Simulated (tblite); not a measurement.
Si2H4ClO: frequency calculation

The run: frequency calculation of Si2H4ClO, multiplicity 2, SMILES O[Si]([SiH3])Cl. Method and program: GFN2-xTB harmonic vibrations, gas phase (tblite 0.8.0).

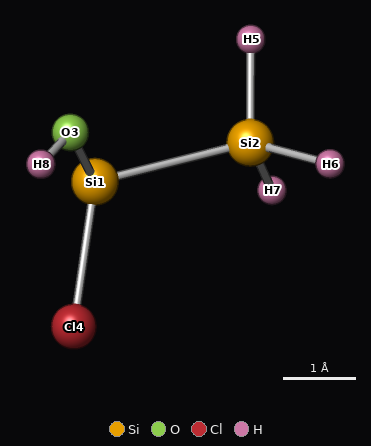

*The structure as given in the input (ball-and-stick view, seen at a tilt; atoms are numbered from 1 in the order of the input).*

Bond lengths as drawn: Cl–Si 2.08 Å, H–O 0.95 Å, H–Si 1.46 to 1.47 Å, O–Si 1.63 Å and Si–Si 2.30 Å.

**Key numbers**

| quantity | value |
| --- | --- |
| outcome | converged |
| hardware | 1 CPU thread, shared host |
| peak memory | 0.18 GiB |

**Input**
```
{"job": {"kind": "ir", "xc": "GFN2-xTB", "basis": "xTB"}, "charge": 0, "multiplicity": 2}
Si     0.950925     0.313909    -0.509949
Si    -1.102540    -0.695618    -0.241885
O      1.766612     0.121802     0.891123
Cl     0.842937     2.375340    -0.755885
H     -0.827060    -2.125700    -0.100799
H     -2.020096    -0.337651     0.848757
H     -1.835605    -0.469639    -1.489198
H      2.224828     0.817557     1.357837
```

The first line tells a small driver script what to run in tblite; the rest is the geometry in Å.

Command:
```bash
OMP_NUM_THREADS=1 python <driver script> task.json out
```

**What the program printed**
```
mode    cm-1     km/mol
  1      56.3      7.53
  2      71.6      8.81
  3     136.2     33.81
  4     187.6     59.65
  5     219.8     28.00
  6     364.6     52.23
  7     401.5     21.28
  8     457.4     15.98
  9     500.3     27.11
 10     711.2    289.31
 11     763.9    692.74
 12     779.9    235.81
 13     831.9    107.57
 14     865.1    137.74
 15    2190.6    268.15
 16    2245.4    190.66
 17    2257.5    331.61
 18    3626.5     23.96
```

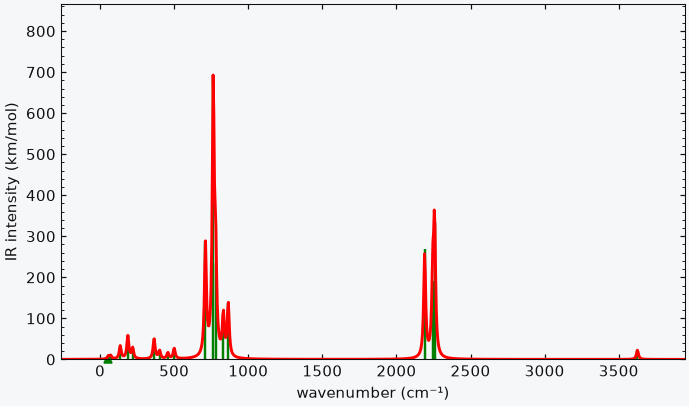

*Harmonic infrared spectrum, unscaled: sticks (degenerate modes added up, dark ones marked on the axis) with a Lorentzian envelope of 16 cm⁻¹ full width, scaled to the tallest stick.*

18 modes from 56 to 3626 cm⁻¹, none imaginary. The strongest line is at 764 cm⁻¹ (693 km/mol).

Timing: the GFN2-xTB harmonic vibrations run behind this (8 atoms in its input) took 0.21 s of wall time on one thread of Arm Neoverse V1. The machine was shared with other jobs.
